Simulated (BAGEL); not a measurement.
# PF5 (pentafluorophosphorane) at 6 levels

We compute a comparison of 6 runs (HF/STO-3G, HF/6-31G*, HF/cc-pVDZ, B3LYP/6-31G*, PBE0/cc-pVDZ, RI-MP2/cc-pVDZ) of PF5 (pentafluorophosphorane). 

The results are computed with BAGEL 1.2.2.

12 further runs of the same task are left out: 11 that didn't finish, 1 set aside as unsound or not needed.

**1. The molecule**

PF5 has 6 atoms, charge 0, and is taken as a singlet. As SMILES, `FP(F)(F)(F)F`. The shape is that of a PBE0-D4/def2-TZVP optimisation.

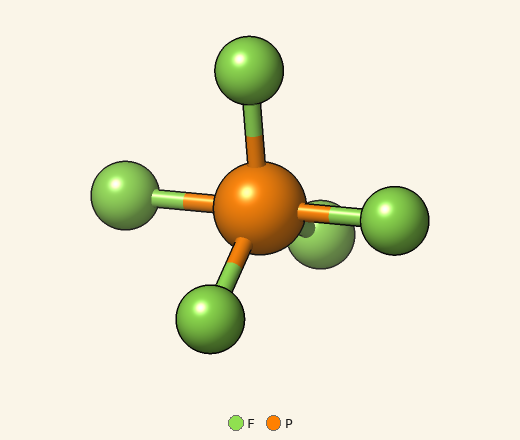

The structure, seen from a chosen angle (fluorine green, phosphorus orange).

**2. The energy at HF/STO-3G (density fitting with cc-pvqz-jkfit) (run 1)**

The input, input.json:

```json
{ "bagel": [

{
  "title": "molecule",
  "basis": "sto-3g",
  "df_basis": "cc-pvqz-jkfit",
  "angstrom": true,
  "geometry": [
    { "atom": "F", "xyz": [      -0.029730,      -1.188600,       0.981750 ] },
    { "atom": "P", "xyz": [       0.000000,       0.000000,       0.000000 ] },
    { "atom": "F", "xyz": [      -1.313890,       0.531260,      -0.607420 ] },
    { "atom": "F", "xyz": [       0.153700,      -1.003060,      -1.209740 ] },
    { "atom": "F", "xyz": [       1.343610,       0.657350,      -0.374340 ] },
    { "atom": "F", "xyz": [      -0.153690,       1.003060,       1.209740 ] }
  ]
},

{ "title": "hf", "charge": 0 },

{ "title": "print", "file": "orbitals.molden", "orbitals": true }

]}
```

Started as:

```console
$ BAGEL_NUM_THREADS=1 BAGEL input.json > input.out
```

Log:

```text
* using 1 threads per process

  ===============================================================
  ===============================================================

  *** Geometry ***

  { "atom" : "F", "xyz" : [     -0.056182,     -2.246128,      1.855239 ] },
  { "atom" : "P", "xyz" : [      0.000000,      0.000000,      0.000000 ] },
  { "atom" : "F", "xyz" : [     -2.482892,      1.003936,     -1.147857 ] },
  { "atom" : "F", "xyz" : [      0.290451,     -1.895509,     -2.286077 ] },
  { "atom" : "F", "xyz" : [      2.539055,      1.242211,     -0.707400 ] },
  { "atom" : "F", "xyz" : [     -0.290432,      1.895509,      2.286077 ] },

  Number of auxiliary basis functions:      678

  Since a DF basis is specified, we compute 2- and 3-index integrals:
    o Being stored without compression. Storage requirement is 0.006 GB

  Number of basis functions:       34
  Number of electrons      :       60

    * METHOD: MOLECULE                             0.43

  *** RHF ***

  === Nuclear Repulsion ===
   407.7329824527

      * DIIS with orbital gradients will be used.

  === RHF iteration (sto-3g) ===
      0       -826.77341614          0.02144762           0.07
      1       -826.97443053          0.00308493           0.07
      2       -826.97840937          0.00074508           0.06
      3       -826.97891875          0.00009723           0.07
      4       -826.97892736          0.00000979           0.07
      5       -826.97892741          0.00000090           0.07
      6       -826.97892741          0.00000025           0.07
      7       -826.97892741          0.00000003           0.07
      8       -826.97892741          0.00000001           0.07
    * SCF iteration converged.

    * Permanent dipole moment:
           (    0.000003,     0.000007,    -0.000007) a.u.

    * METHOD: HF                                   0.70

    * METHOD: PRINT                                0.00

  ===============================================================
```

Run time: 1.3 s. Hardware: 1 thread of Arm Neoverse V2, shared host; peak memory 0.084 GiB.

**3. The energy at HF/6-31G(d) (density fitting with cc-pvqz-jkfit, spherical functions) (run 2)**

The input, input.json:

```json
{ "bagel" : [

{
  "title" : "molecule",
  "basis" : "6-31gs.json",
  "df_basis" : "cc-pvqz-jkfit",
  "angstrom" : true,
  "geometry" : [
    { "atom" : "F", "xyz" : [   -0.029730,   -1.188600,    0.981750 ] },
    { "atom" : "P", "xyz" : [    0.000000,    0.000000,    0.000000 ] },
    { "atom" : "F", "xyz" : [   -1.313890,    0.531260,   -0.607420 ] },
    { "atom" : "F", "xyz" : [    0.153700,   -1.003060,   -1.209740 ] },
    { "atom" : "F", "xyz" : [    1.343610,    0.657350,   -0.374340 ] },
    { "atom" : "F", "xyz" : [   -0.153690,    1.003060,    1.209740 ] }
  ]
},
{ "title" : "hf", "charge" : 0 },
{ "title" : "print", "file" : "orbitals.molden", "orbitals" : true }

]}
```

The basis set 6-31G* is read from a file made from the Basis Set Exchange's data (not shown).

Started as:

```console
$ BAGEL_NUM_THREADS=1 BAGEL input.json > input.out
```

Log:

```text
* using 1 threads per process

  ===============================================================
  ===============================================================

  *** Geometry ***

  { "atom" : "F", "xyz" : [     -0.056182,     -2.246128,      1.855239 ] },
  { "atom" : "P", "xyz" : [      0.000000,      0.000000,      0.000000 ] },
  { "atom" : "F", "xyz" : [     -2.482892,      1.003936,     -1.147857 ] },
  { "atom" : "F", "xyz" : [      0.290451,     -1.895509,     -2.286077 ] },
  { "atom" : "F", "xyz" : [      2.539055,      1.242211,     -0.707400 ] },
  { "atom" : "F", "xyz" : [     -0.290432,      1.895509,      2.286077 ] },

  Number of auxiliary basis functions:      678

  Since a DF basis is specified, we compute 2- and 3-index integrals:
    o Being stored without compression. Storage requirement is 0.042 GB

  Number of basis functions:       88
  Number of electrons      :       60

    * METHOD: MOLECULE                             0.54

  *** RHF ***

  === Nuclear Repulsion ===
   407.7329824527

      * DIIS with orbital gradients will be used.

  === RHF iteration (6-31gs.json) ===
      0       -837.69251739          0.02561662           0.19
      1       -837.92237643          0.01572053           0.19
      2       -838.04046065          0.00068014           0.19
[... 8 lines of this table left out ...]
     11       -838.04095191          0.00000000           0.19
    * SCF iteration converged.

    * Permanent dipole moment:
           (    0.000008,     0.000014,    -0.000013) a.u.

    * METHOD: HF                                   2.57

    * METHOD: PRINT                                0.01

  ===============================================================
```

It took 3.3 s on 1 thread of Arm Neoverse V2, shared host; peak memory 0.16 GiB.

**4. A single-point energy at HF/cc-pVDZ (density fitting with cc-pvqz-jkfit) (run 3)**

input.json: that of step 3 with these lines changed.

```diff
@@ -4,3 +4,3 @@
   "title" : "molecule",
-  "basis" : "6-31gs.json",
+  "basis" : "cc-pvdz.json",
   "df_basis" : "cc-pvqz-jkfit",
@@ -16,4 +16,10 @@
 },
-{ "title" : "hf", "charge" : 0 },
-{ "title" : "print", "file" : "orbitals.molden", "orbitals" : true }
+{
+  "title" : "hf"
+},
+{
+  "title" : "print",
+  "file" : "orbitals.molden",
+  "orbitals" : true
+}
```

The basis set cc-pVDZ is read from a file made from the Basis Set Exchange's data (not shown).

Started as:

```console
$ BAGEL_NUM_THREADS=1 BAGEL input.json > input.out
```

Log:

```text
* using 1 threads per process

  ===============================================================
  ===============================================================

  *** Geometry ***

  { "atom" : "F", "xyz" : [     -0.056182,     -2.246128,      1.855239 ] },
  { "atom" : "P", "xyz" : [      0.000000,      0.000000,      0.000000 ] },
  { "atom" : "F", "xyz" : [     -2.482892,      1.003936,     -1.147857 ] },
  { "atom" : "F", "xyz" : [      0.290451,     -1.895509,     -2.286077 ] },
  { "atom" : "F", "xyz" : [      2.539055,      1.242211,     -0.707400 ] },
  { "atom" : "F", "xyz" : [     -0.290432,      1.895509,      2.286077 ] },

  Number of auxiliary basis functions:      678

  Since a DF basis is specified, we compute 2- and 3-index integrals:
    o Being stored without compression. Storage requirement is 0.042 GB

  Number of basis functions:       88
  Number of electrons      :       60

    * METHOD: MOLECULE                             0.53

  *** RHF ***

  === Nuclear Repulsion ===
   407.7329824527

      * DIIS with orbital gradients will be used.

  === RHF iteration (cc-pvdz.json) ===
      0       -837.63515892          0.02257824           0.20
      1       -837.91428738          0.01327447           0.19
      2       -838.04801930          0.00051537           0.20
[... 8 lines of this table left out ...]
     11       -838.04850299          0.00000001           0.19
    * SCF iteration converged.

    * Permanent dipole moment:
           (    0.000007,     0.000014,    -0.000014) a.u.

    * METHOD: HF                                   2.60

    * METHOD: PRINT                                0.01

  ===============================================================
```

Wall time 3.6 s (1 thread of Arm Neoverse V2, shared host); peak memory 0.16 GiB.

Runs 4 to 5 aren't shown in full; the table further down has their settings and results.

**5. A single-point energy at RI-MP2/cc-pVDZ (density fitting with cc-pvqz-jkfit) (run 6)**

The input, input.json:

```json
{ "bagel" : [

{
  "title" : "molecule",
  "basis" : "cc-pvdz.json",
  "df_basis" : "cc-pvqz-jkfit",
  "angstrom" : true,
  "geometry" : [
    { "atom" : "F", "xyz" : [      -0.029730,      -1.188600,       0.981750 ] },
    { "atom" : "P", "xyz" : [       0.000000,       0.000000,       0.000000 ] },
    { "atom" : "F", "xyz" : [      -1.313890,       0.531260,      -0.607420 ] },
    { "atom" : "F", "xyz" : [       0.153700,      -1.003060,      -1.209740 ] },
    { "atom" : "F", "xyz" : [       1.343610,       0.657350,      -0.374340 ] },
    { "atom" : "F", "xyz" : [      -0.153690,       1.003060,       1.209740 ] }
  ]
},

{ "title" : "hf" },

{ "title" : "mp2", "ncore" : 10 }

]}
```

The basis set cc-pVDZ is read from a file made from the Basis Set Exchange's data (not shown).

Started as:

```console
$ BAGEL_NUM_THREADS=1 BAGEL input.json > input.out
```

Log:

```text
* using 1 threads per process

  ===============================================================
  ===============================================================

  *** Geometry ***

[... 30 lines left out ...]
    * SCF iteration converged.
[... 1 line left out ...]
    * Permanent dipole moment:
[... 2 lines left out ...]
    * METHOD: HF                                   2.56

  *** RHF ***

  === Nuclear Repulsion ===
   407.7329824527

      * DIIS with orbital gradients will be used.

  === RHF iteration (cc-pvdz.json) ===
      0       -838.04850299          0.00000000           0.19
    * SCF iteration converged.

    * Permanent dipole moment:
           (    0.000007,     0.000014,    -0.000014) a.u.

  === DF-MP2 calculation ===

    * freezing 10 orbitals
    * 3-index integral transformation done
    * assembly done

      MP2 correlation energy:   -1.0546249882      0.14

      MP2 total energy:       -839.1031279827

    * METHOD: MP2                                  0.53

  ===============================================================
```

Run time: 3.9 s. Hardware: 1 thread of Arm Neoverse V2, shared host; peak memory 0.16 GiB.

**6. The series**

```tsv
run	level	frozen core orbitals	energy (Eh)	dipole moment (D)	HOMO energy (eV)	LUMO energy (eV)	wall time
1	HF/STO-3G (density fitting with cc-pvqz-jkfit)	–	-826.978927	0.00	-11.02	11.57	1.3 s
2	HF/6-31G* (density fitting with cc-pvqz-jkfit, spherical functions)	–	-838.040952	0.00	-17.79	5.70	3.3 s
3	HF/cc-pVDZ (density fitting with cc-pvqz-jkfit)	–	-838.048503	0.00	-17.95	5.73	3.6 s
4	B3LYP/6-31G* (density fitting with cc-pvqz-jkfit, spherical functions)	–	-840.665220	0.00	-11.21	0.70	11 s
5	PBE0/cc-pVDZ (density fitting with cc-pvqz-jkfit)	–	-840.088836	0.00	-11.78	0.88	9 s
6	RI-MP2/cc-pVDZ (density fitting with cc-pvqz-jkfit)	10	-839.103128	–	–	–	3.9 s
```

**7. Outcome**

| quantity | value |
| --- | --- |
| run 6: total energy | -839.10313 Eh |
| run 6: correlation energy (10 core orbitals frozen) | -1054.6 mEh |

What this shows: Over runs 1, 2, 3, 4, 5 the HOMO–LUMO gap runs from 11.91 eV (B3LYP/6-31G*) to 23.69 eV (HF/cc-pVDZ). The two ends differ in method and basis. Totals of different functionals can't be ranked against each other. In run 1 the basis is minimal, so the values are rough. All runs together took 32 s, the longest 11 s.
